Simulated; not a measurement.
# Ge2Pt3: what a guessed cell relaxes into

Aim: relax a trial structure of Ge2Pt3 and see where it ends.

Method: DFT PBE, scalar-relativistic, plane waves, PAW.

2 further runs of the same task are left out: 1 that didn't finish, 1 set aside as unsound or not needed.

### Step 1. The system as given

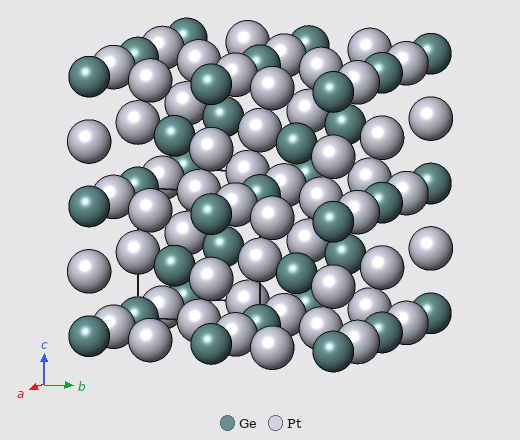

Start, viewed slightly off an axis; germanium teal, platinum light grey. 2×2×2 cells are drawn. Atoms on the faces are drawn again on the opposite ones.

As a file:

```
Ge Pt
1.0
     4.46960    0.00000    0.00000
     0.00000    4.46960    0.00000
     0.00000    0.00000    4.46960
Ge Pt
2 3
Direct
  0.50000 0.50000 0.50000
  0.00000 0.00000 0.00000
  0.50000 0.00000 0.00000
  0.00000 0.50000 0.00000
  0.00000 0.00000 0.50000
```

A structure generator made this guess: random cell by space group and Wyckoff sites (Pm-3m, No. 221). Its size is a rough estimate.

### Step 2. The guess as it stands, on a coarse mesh

input.yaml reads:

```yaml
crystal:
  lattice:
    - [4.46960196, 0.0, 0.0]
    - [0.0, 4.46960196, 0.0]
    - [0.0, 0.0, 4.46960196]
  atoms:
    - { symbol: Ge, position: [0.5, 0.5, 0.5] }
    - { symbol: Ge, position: [0.0, 0.0, 0.0] }
    - { symbol: Pt, position: [0.5, 0.0, 0.0] }
    - { symbol: Pt, position: [0.0, 0.5, 0.0] }
    - { symbol: Pt, position: [0.0, 0.0, 0.5] }
basis:
  ecutwfc: 420
kpoints:
  mp_grid: { grid: [4, 4, 4] }
hamiltonian:
  xc: pbe
scf:
  occupations: { method: gaussian, width: 0.1 }
  lower_state_search: "off"
output:
  forces: true
  stress: true
  eigenvalues: true
```

Command:

```bash
$ dft run input.yaml --threads 1 --pin off --max-ram 2560MiB --backend cpu --events-out ev --progress --plain --runs-dir out
```

Standard output, cut to the lines that bear on the results:

```text
[...]
SCF converged after 6 iterations
Free energy (F): -46156.078593 eV
[...]
E sigma→0 (E₀):  -46156.073587 eV
Entropy (-TS):   -0.010011 eV (-2.002 meV/atom)
Fermi energy:    15.725415 eV
[...]
--- Forces (eV/Å), atoms counted from 1 ---
  atom   1  Ge     0.00000000    -0.00000000    -0.00000000
  atom   2  Ge    -0.00000000     0.00000000    -0.00000000
  atom   3  Pt     0.00000000    -0.00000000     0.00000000
  atom   4  Pt     0.00000000     0.00000000     0.00000000
  atom   5  Pt     0.00000000     0.00000000     0.00000000
[...]
--- Stress (GPa, compression-positive) ---
       21.442424       0.000000       0.000000
        0.000000      21.442424       0.000000
        0.000000       0.000000      21.442424
  P = ⅓ Tr σ = 21.4424 GPa (214.424 kbar)
--- Band table (eV; the first three rows and the last of 10) ---
[...]
```

It took 1 s on 1 thread of AMD EPYC 9R45 (Zen 5), shared host; peak memory 0.39 GiB.

From the probe: pressure 21.4 GPa, largest force 0.00 eV/Å, gap on this mesh none (metal). A guess like this is first relaxed loosely on the coarse mesh.

### Step 3. A loose first relaxation

Edit input.yaml of step 2 so:

```diff
@@ -24 +24,6 @@
   eigenvalues: true
+relax:
+  adjacent_minimum: "off"
+  f_tol: 0.04
+  max_steps: 70
+  cell: { stress_tol: 0.4 }
```

Command:

```bash
$ dft run input.yaml --threads 1 --pin off --max-ram 2560MiB --backend cpu --events-out ev --progress --plain --runs-dir out
```

Standard output:

```text
Warning: RAYON_NUM_THREADS=1 ignored (pool sized by the plan → 1); use --threads N
Engine: dft, x86_64-unknown-linux-gnu
Pseudopotentials: kind: paw
Pseudopotential: Ge, paw, valence charge 14, recommended cutoff 420 eV (normal), Ge.paw
Pseudopotential: Pt, paw, valence charge 18, recommended cutoff 420 eV (normal), Pt.paw
Functional definition: PBE
  parameter kappa = 0.804
  parameter beta = 0.06672455060314922
  exchange = pbe_x(kappa = kappa, mu = beta*pi^2/3)
  correlation = pbe_c(beta = beta)
Crystal: 5 atoms, lattice volume = 89.291 Å³
Basis set: ecut = 420 eV, 1743 PW (Γ), exchange–correlation on 60×60×60 points (8 copies of the dense FFT grid, shifted against one another)
Bands: 50, of which v1, the nominal top of the filled ones, is band 41 counted from 1 (40 counted from 0)
Symmetry: 48 space group operations
Space group: Pm-3m (ITA 221), of the structure as read, at distance tolerance 4.5e-5 Å
k-points: 10 of 64
Non-local potential: Ge, projectors of the file, l = 0: 2, l = 1: 2, l = 2: 3, l = 3: 1
Non-local potential: Pt, projectors of the file, l = 0: 3, l = 1: 2, l = 2: 2, l = 3: 1
PAW form: soft (Blöchl's): semilocal exchange-correlation on the pseudo side does not see the compensation charge
PAW one-centre angular grid: Ge, 590 points (default); XC on 64 Gauss nodes
PAW one-centre angular grid: Pt, 590 points (default); XC on 64 Gauss nodes
Initial density: superposition of atomic densities (neutral atoms: chi_scale 0, normalization atom), corrected by the library's trained network
Initial wavefunctions: pseudopotential atomic-orbital guess
Functional: x = pbe(κ = 0.804, μ = 0.2195149727645171), c = pbe(β = 0.06672455060314922)
SCF iter   1: F=—  HF=-46156.077520 eV  |F-HF|=—  |Δ(HF+E_count)|=         —  Δρ=3.37e-3  dr2=3.26e-3  ethr=1.77e-3  ⟨swp⟩=6.1  Hψ=1797  notcnv=0  defer=4
preconditioner: auto → Resta (q_TF=auto, 2.690 Å⁻¹)  ε∞=4.6  [insulator: Δε(μ)=0.197 eV  Ē_g=15.719 eV  σ=0.100 eV  W_gap=0.83  n_scr=26 (ndim 8)  ℏωp=29.9 eV  f_vac=0.000  D(μ)=2.12/eV (n_scr^D=18)  ε∞_Penn≈4.6]
SCF iter   2: F=—  HF=-46156.078654 eV  |F-HF|=—  |Δ(HF+E_count)|=   1.13e-3  Δρ=1.87e-3  dr2=1.23e-3  ethr=3.98e-6  ⟨swp⟩=2.6  Hψ=868  notcnv=0  defer=5
SCF iter   3: F=—  HF=-46156.078649 eV  |F-HF|=—  |Δ(HF+E_count)|=   4.55e-6  Δρ=1.93e-4  dr2=2.44e-5  ethr=1.50e-6  ⟨swp⟩=2.0  Hψ=644  notcnv=0  defer=5
SCF iter   4: F=—  HF=-46156.078593 eV  |F-HF|=—  |Δ(HF+E_count)|=   5.62e-5  Δρ=8.07e-5  dr2=4.68e-6  ethr=2.98e-8  ⟨swp⟩=2.0  Hψ=718  notcnv=0  defer=5
SCF iter   5: F=—  HF=-46156.078593 eV  |F-HF|=—  |Δ(HF+E_count)|=   2.16e-7  Δρ=2.91e-5  dr2=6.23e-7  ethr=5.71e-9  ⟨swp⟩=2.0  Hψ=732  notcnv=0  defer=5
SCF iter   6: F=-46156.078593 eV  HF=-46156.078593 eV  |F-HF|=1.24e-10  |Δ(HF+E_count)|=   2.27e-7  Δρ=8.52e-6  dr2=4.97e-8  ethr=1.22e-10  ⟨swp⟩=8.2  Hψ=1967  notcnv=0
SCF 1 converged in 6 iterations: F = -46156.078593 eV  dr2 = 4.97e-8
relax step   1: F+E_penalty+E_count = -46156.07859310 eV  Δ(F+E_penalty+E_count) = +0.000e0 eV  max|allowed force component| = 1.890e-28 eV/Å  Δτ_max = 0.0000 Å  P = +21.442 GPa  Ω = 89.291 Å³  (6 SCF iters, dr2 threshold 1.00e-7 eV, accepted)
Crystal: 5 atoms, lattice volume = 102.997 Å³
Basis set: ecut = 420 eV, 2007 PW (Γ), exchange–correlation on 60×60×60 points (8 copies of the dense FFT grid, shifted against one another)
Initial density: handed on by an earlier stage of this run
Initial wavefunctions: those handed on with the density
iter 1 solved again at ethr=3.10e-4 eV; its pass at ethr=3.10e-3 eV (dr2=2.54e-1 eV) is discarded
SCF iter   1: F=—  HF=-46156.899842 eV  |F-HF|=—  |Δ(HF+E_count)|=         —  Δρ=1.17e-2  dr2=2.58e-1  ethr=3.10e-4  ⟨swp⟩=1.2  Hψ=2486  notcnv=0
preconditioner: auto → Resta (q_TF=auto, 2.627 Å⁻¹)  ε∞=4.6  [insulator: Δε(μ)=0.273 eV  Ē_g=14.785 eV  σ=0.100 eV  W_gap=0.93  n_scr=26 (ndim 8)  ℏωp=27.9 eV  f_vac=0.000  D(μ)=1.14/eV (n_scr^D=6)  ε∞_Penn≈4.6]
SCF iter   2: F=—  HF=-46156.854608 eV  |F-HF|=—  |Δ(HF+E_count)|=   4.52e-2  Δρ=5.77e-3  dr2=6.01e-2  ethr=3.10e-4  ⟨swp⟩=2.0  Hψ=554  notcnv=0
SCF iter   3: F=—  HF=-46156.841874 eV  |F-HF|=—  |Δ(HF+E_count)|=   1.27e-2  Δρ=1.65e-3  dr2=3.25e-3  ethr=7.33e-5  ⟨swp⟩=2.0  Hψ=681  notcnv=0
SCF iter   4: F=—  HF=-46156.840168 eV  |F-HF|=—  |Δ(HF+E_count)|=   1.71e-3  Δρ=4.64e-4  dr2=2.07e-4  ethr=3.96e-6  ⟨swp⟩=2.0  Hψ=819  notcnv=0
SCF iter   5: F=—  HF=-46156.840300 eV  |F-HF|=—  |Δ(HF+E_count)|=   1.32e-4  Δρ=1.27e-4  dr2=1.53e-5  ethr=2.53e-7  ⟨swp⟩=2.0  Hψ=752  notcnv=0
SCF iter   6: F=—  HF=-46156.840302 eV  |F-HF|=—  |Δ(HF+E_count)|=   1.76e-6  Δρ=5.15e-5  dr2=1.55e-6  ethr=1.86e-8  ⟨swp⟩=2.0  Hψ=745  notcnv=0
SCF iter   7: F=-46156.840301 eV  HF=-46156.840301 eV  |F-HF|=1.07e-7  |Δ(HF+E_count)|=   9.77e-7  Δρ=1.06e-5  dr2=1.17e-7  ethr=6.10e-10  ⟨swp⟩=8.1  Hψ=2060  notcnv=0
SCF 2 converged in 7 iterations: F = -46156.840301 eV  dr2 = 1.17e-7
relax step   2: F+E_penalty+E_count = -46156.84030082 eV  Δ(F+E_penalty+E_count) = -7.617e-1 eV  max|allowed force component| = 1.551e-29 eV/Å  Δτ_max = 0.0000 Å  P = -0.657 GPa  Ω = 102.997 Å³  energy of the carried Pulay correction = -4.891e-3 eV  (7 SCF iters, dr2 threshold 5.00e-7 eV, accepted)
Crystal: 5 atoms, lattice volume = 102.529 Å³
iter 1 solved again at ethr=2.23e-7 eV; its pass at ethr=3.10e-3 eV (dr2=1.83e-4 eV) is discarded
SCF iter   1: F=—  HF=-46156.841547 eV  |F-HF|=—  |Δ(HF+E_count)|=         —  Δρ=3.84e-4  dr2=2.69e-4  ethr=2.23e-7  ⟨swp⟩=2.0  Hψ=1995  notcnv=0
preconditioner: auto → Resta (q_TF=auto, 2.629 Å⁻¹)  ε∞=4.5  [insulator: Δε(μ)=0.209 eV  Ē_g=14.868 eV  σ=0.100 eV  W_gap=0.86  n_scr=26 (ndim 8)  ℏωp=27.9 eV  f_vac=0.000  D(μ)=1.88/eV (n_scr^D=6)  ε∞_Penn≈4.5]
SCF iter   2: F=—  HF=-46156.841652 eV  |F-HF|=—  |Δ(HF+E_count)|=   1.05e-4  Δρ=1.84e-4  dr2=5.98e-5  ethr=2.23e-7  ⟨swp⟩=2.6  Hψ=696  notcnv=0
SCF iter   3: F=—  HF=-46156.841639 eV  |F-HF|=—  |Δ(HF+E_count)|=   1.31e-5  Δρ=4.35e-5  dr2=2.53e-6  ethr=7.30e-8  ⟨swp⟩=2.3  Hψ=697  notcnv=0
iter 4 did not close the SCF: its close was put off for the readings that it lacked (scf_convergence_deferred on its scf_iter line)
SCF iter   4: F=-46156.841638 eV  HF=-46156.841638 eV  |F-HF|=1.40e-7  |Δ(HF+E_count)|=   9.32e-7  Δρ=1.13e-5  dr2=1.17e-7  ethr=3.08e-9  ⟨swp⟩=2.0  Hψ=750  notcnv=0
iter 5 did not close the SCF: its close was put off for the readings that it lacked (scf_convergence_deferred on its scf_iter line)
SCF iter   5: F=-46156.841638 eV  HF=-46156.841638 eV  |F-HF|=4.00e-10  |Δ(HF+E_count)|=   5.84e-8  Δρ=3.75e-6  dr2=1.01e-8  ethr=1.42e-10  ⟨swp⟩=2.2  Hψ=788  notcnv=0
SCF iter   6: F=-46156.841638 eV  HF=-46156.841638 eV  |F-HF|=1.35e-9  |Δ(HF+E_count)|=   4.42e-9  Δρ=9.23e-7  dr2=4.72e-10  ethr=1.23e-11  ⟨swp⟩=1.4  Hψ=1388  notcnv=0
SCF 3 converged in 6 iterations: F = -46156.841638 eV  dr2 = 4.72e-10
relax step   3: F+E_penalty+E_count = -46156.84163802 eV  Δ(F+E_penalty+E_count) = -1.337e-3 eV  max|allowed force component| = 9.395e-30 eV/Å  Δτ_max = 0.0000 Å  P = -0.152 GPa  Ω = 102.529 Å³  energy of the carried Pulay correction = -4.736e-3 eV  (6 SCF iters, dr2 threshold 5.00e-7 eV, accepted)
Basis set: ecut = 420 eV, 2007 PW (Γ), exchange–correlation on 64×64×64 points (8 copies of the dense FFT grid, shifted against one another)
Initial wavefunctions: pseudopotential atomic-orbital guess (no wavefunctions were taken with the density)
iter 1 solved again at ethr=6.14e-7 eV; its pass at ethr=3.10e-3 eV (dr2=5.04e-4 eV) is discarded
SCF iter   1: F=—  HF=-46156.821053 eV  |F-HF|=—  |Δ(HF+E_count)|=         —  Δρ=2.03e-3  dr2=1.17e-4  ethr=6.14e-7  ⟨swp⟩=3.0  Hψ=2842  notcnv=0
preconditioner: auto → Resta (q_TF=auto, 2.629 Å⁻¹)  ε∞=4.5  [insulator: Δε(μ)=0.211 eV  Ē_g=14.867 eV  σ=0.100 eV  W_gap=0.86  n_scr=26 (ndim 8)  ℏωp=27.9 eV  f_vac=0.000  D(μ)=1.85/eV (n_scr^D=6)  ε∞_Penn≈4.5]
SCF iter   2: F=—  HF=-46156.840098 eV  |F-HF|=—  |Δ(HF+E_count)|=   1.90e-2  Δρ=1.03e-3  dr2=2.63e-5  ethr=1.43e-7  ⟨swp⟩=2.0  Hψ=673  notcnv=0
SCF iter   3: F=—  HF=-46156.846437 eV  |F-HF|=—  |Δ(HF+E_count)|=   6.34e-3  Δρ=1.42e-4  dr2=8.32e-7  ethr=3.20e-8  ⟨swp⟩=2.0  Hψ=673  notcnv=0
SCF iter   4: F=—  HF=-46156.846551 eV  |F-HF|=—  |Δ(HF+E_count)|=   1.14e-4  Δρ=1.41e-5  dr2=8.76e-8  ethr=1.01e-9  ⟨swp⟩=2.0  Hψ=776  notcnv=0
SCF iter   5: F=—  HF=-46156.846551 eV  |F-HF|=—  |Δ(HF+E_count)|=   2.94e-7  Δρ=4.73e-6  dr2=1.60e-8  ethr=1.07e-10  ⟨swp⟩=2.0  Hψ=746  notcnv=0
SCF iter   6: F=—  HF=-46156.846551 eV  |F-HF|=—  |Δ(HF+E_count)|=   4.60e-8  Δρ=1.37e-6  dr2=3.20e-9  ethr=3.90e-12  ⟨swp⟩=4.4  Hψ=1593  notcnv=0
SCF iter   7: F=-46156.846551 eV  HF=-46156.846551 eV  |F-HF|=1.53e-10  |Δ(HF+E_count)|=  9.09e-10  Δρ=3.28e-7  dr2=9.19e-11  ethr=3.90e-12  ⟨swp⟩=3.9  Hψ=1356  notcnv=0
SCF 4 converged in 7 iterations: F = -46156.846551 eV  dr2 = 9.19e-11
relax step   4: F+E_penalty+E_count = -46156.84655127 eV  Δ(F+E_penalty+E_count) = -4.913e-3 eV  max|allowed force component| = 4.220e-30 eV/Å  Δτ_max = 0.0000 Å  P = -0.109 GPa  Ω = 102.529 Å³  stress off target by 1.09e-1 GPa  SCF on the basis re-selected at this cell (its energy is not comparable with the rows above)  (7 SCF iters)
basis re-selected at this cell: Δ(F+E_penalty+E_count) = -4.913e-3 eV, ΔP = +0.043 GPa vs the last step (what re-selecting the basis moved, of the pressure what is left beyond the Pulay correction that the steps carried, after the strain that the cell walked since its last selection, with what the two solves' SCF thresholds leave and, on support functions, any second-order correction that the steps lacked; it is no measure of the basis error at this ecutwfc). The dense FFT grid was sized anew with the basis: this SCF ran on 32×32×32 points, the steps before it on 30×30×30, so part of this shift can come from that change (see relax.cell in the input reference). This SCF's stress stands 1.09e-1 GPa from its target on what of the cell is left free (relax.cell.stress_tol is 4.00e-1 GPa) and its largest allowed force component is 4.22e-30 eV/Å (relax.f_tol is 4.00e-2 eV/Å): within both
SCF converged after 7 iterations
Free energy (F): -46156.846551 eV
Harris-Foulkes:  -46156.846551 eV  (|F-HF|=1.53e-10)
Internal energy: -46156.837306 eV  (E = F + TS)
E sigma→0 (E₀):  -46156.841928 eV
Entropy (-TS):   -0.009246 eV (-1.849 meV/atom)
Fermi energy:    12.960531 eV
--- Per-component energies (eV) ---
  E_band       = -1067.104091
  E_kinetic    = 2135.578486
  E_local      = -11159.420513  (includes V_loc(G=0)·N_el)
  E_nonlocal   = 1437.677495
  E_hartree    = 4518.155104
  E_xc         = -932.896644
  E_vxc        = -1032.335872  (∫ρ·V_xc dr)
  E_paw        = -32399.033983  (= ΣΔE_a)
  E_vpaw       = -1484.916031  (= ΣTr[D̂ρ^β])
  E_aug_tail   = 0.001188  (compensation charges beyond the density's cutoff)
  E_ewald      = -9756.898439
  E_smearing   = -0.009246  (= −TS)
  E_closure    = 0.000000  (closes the sum)
  Σ components = -46156.846551   (vs F -46156.846551, Δ=0.00e0)
--- Forces (eV/Å), atoms counted from 1 ---
  atom   1  Ge     0.00000000     0.00000000     0.00000000
  atom   2  Ge    -0.00000000    -0.00000000     0.00000000
  atom   3  Pt     0.00000000    -0.00000000     0.00000000
  atom   4  Pt     0.00000000     0.00000000     0.00000000
  atom   5  Pt    -0.00000000    -0.00000000     0.00000000
  max |Σ_I F_I| component: 1.05e-29 eV/Å
--- Stress (GPa, compression-positive) ---
       -0.108835      -0.000000       0.000000
       -0.000000      -0.108835       0.000000
        0.000000       0.000000      -0.108835
  P = ⅓ Tr σ = -0.1088 GPa (-1.088 kbar)
--- Band table (eV; the first three rows and the last of 10) ---
  k-point 0: bands = ["-84.5159", "-84.5136", "-84.5136", "-39.1672", "-39.1672", "-39.1672", "-38.6103", "-38.6103", "-38.6103", "-38.6060", "-38.6060", "-38.6060", "-11.8036", "-11.8036", "-11.8036", "-11.8035", "-11.8035", "-11.5526", "-11.5526", "-11.4365", "-11.4365", "-11.4365", "1.2869", "4.8841", "9.1958", "9.1958", "9.1958", "9.9817", "9.9817", "10.7518", "10.7518", "11.0421", "11.0421", "11.0421", "11.3895", "11.3895", "11.3895", "11.6082", "12.1347", "12.1347", "12.1347", "12.4722", "14.6311", "14.6311", "14.6311", "15.4614", "15.4614", "19.8208", "21.3267", "21.3267"]
  k-point 1: bands = ["-84.5156", "-84.5139", "-84.5136", "-39.1686", "-39.1670", "-39.1670", "-38.6109", "-38.6098", "-38.6098", "-38.6068", "-38.6068", "-38.6061", "-11.8036", "-11.8036", "-11.8036", "-11.8034", "-11.8032", "-11.5526", "-11.5316", "-11.4364", "-11.4342", "-11.4342", "1.6477", "5.0035", "8.5239", "9.2295", "9.2295", "9.2589", "9.6501", "10.2600", "10.2600", "10.3140", "10.7630", "10.8553", "11.2912", "11.3604", "11.3604", "12.0619", "12.1352", "12.2055", "13.0774", "13.0774", "14.9987", "14.9987", "15.2705", "15.4072", "17.2990", "19.6732", "20.5482", "20.5482"]
  k-point 2: bands = ["-84.5151", "-84.5144", "-84.5136", "-39.1701", "-39.1667", "-39.1667", "-38.6114", "-38.6087", "-38.6087", "-38.6082", "-38.6082", "-38.6062", "-11.8036", "-11.8036", "-11.8036", "-11.8034", "-11.8028", "-11.5526", "-11.5105", "-11.4364", "-11.4320", "-11.4320", "2.1386", "4.9708", "7.5678", "8.7939", "9.3169", "9.3169", "9.3282", "9.7928", "9.7928", "10.7715", "10.8677", "11.0199", "11.1871", "11.2077", "11.2077", "11.7116", "11.8777", "12.1357", "14.0796", "14.0796", "15.0557", "15.0557", "15.3497", "15.6106", "18.7686", "19.5194", "20.1906", "20.1906"]
  k-point 9: bands = ["-84.5144", "-84.5144", "-84.5144", "-39.2093", "-39.1504", "-39.1504", "-38.6257", "-38.6257", "-38.6257", "-38.5919", "-38.5919", "-38.5919", "-11.8039", "-11.8039", "-11.8039", "-11.8025", "-11.8025", "-11.4882", "-11.4882", "-11.4275", "-11.4275", "-11.4275", "4.3606", "5.4273", "6.4451", "6.4451", "6.4451", "10.3031", "10.3031", "10.3031", "10.4760", "10.4760", "10.4760", "11.4354", "11.4354", "11.4354", "11.5602", "11.7267", "11.7267", "12.2061", "12.2061", "12.2061", "13.6348", "13.6348", "13.6348", "20.3879", "20.3879", "20.3879", "22.7027", "24.0439"]
--- Relaxed structure (3 steps of the walk, 3 accepted, 1 SCFs on fresh bases) ---
  F+E_penalty+E_count = -46156.84655127 eV   max|allowed force component| = 4.220e-30 eV/Å   (the final SCF, on the basis selected at the relaxed cell)
  cell:  # Å, volume = 102.5293 Å³
    - [4.680395964616415, 3.4666738998970245e-33, 5.135813185032629e-34]
    - [3.9802552184002877e-33, 4.680395964616415, 0.0]
    - [5.135813185032629e-34, 0.0, 4.680395964616415]
  atoms:
    - { symbol: Ge, position: [0.5, 0.5, 0.5] }
    - { symbol: Ge, position: [2.137240096467272e-33, -5.17074216887256e-34, -4.5962152612200297e-35] }
    - { symbol: Pt, position: [0.5, 1.2639591968354605e-33, -1.0341484337744782e-34] }
    - { symbol: Pt, position: [-5.055836787341784e-34, 0.5, 1.1490538153048843e-35] }
    - { symbol: Pt, position: [-3.90678297203685e-34, -9.766957430092225e-34, 0.5] }
```

Run time: 4.7 s. Hardware: 1 thread of AMD EPYC 9R45 (Zen 5), shared host; peak memory 0.42 GiB.

Step by step:

| step | energy from step 1 (eV/cell) | largest force component (eV/Å) | pressure (GPa) | volume (Å³) |
| --- | --- | --- | --- | --- |
| 1 | 0.0000 | 0.0000 | 21.44 | 89.29 |
| 2 | -0.7617 | 0.0000 | -0.66 | 103.00 |
| 3 | -0.7630 | 0.0000 | -0.15 | 102.53 |
| 4 | -0.7680 | 0.0000 | -0.11 | 102.53 |

Step 1 is the start. Step 4 repeats the geometry before it on a plane-wave basis chosen anew for that cell, so its energy need not be comparable with the rows above.

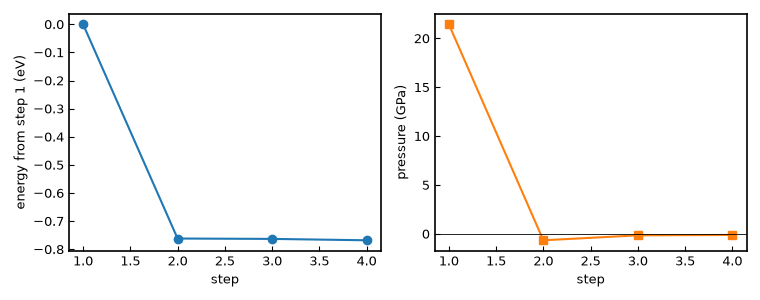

Energy and pressure along the relaxation.

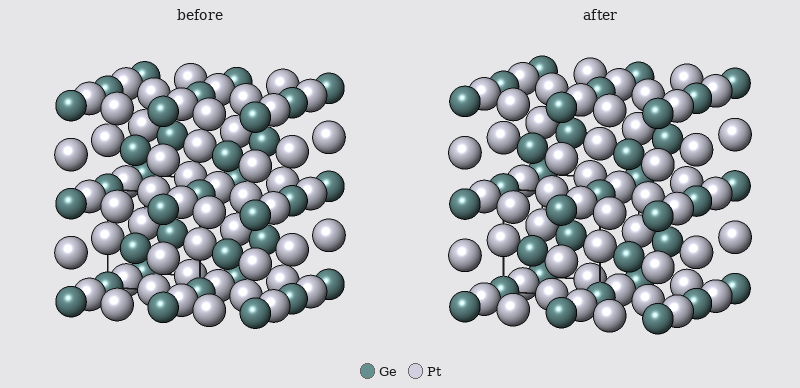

Before and after, at one scale.

|  | before | after | change |
| --- | --- | --- | --- |
| a (Å) | 4.470 | 4.680 | +4.7 % |
| b (Å) | 4.470 | 4.680 | +4.7 % |
| c (Å) | 4.470 | 4.680 | +4.7 % |
| volume (Å³/atom) | 17.86 | 20.51 | +14.8 % |
| shortest distance (Å) | 2.235 | 2.340 | +4.7 % |
| space group (0.01 Å) | Pm-3m | Pm-3m | same |

The run keeps the 48 symmetry operations of the start, so it could not have lowered the symmetry.

(Continued in part 2 of 4.)
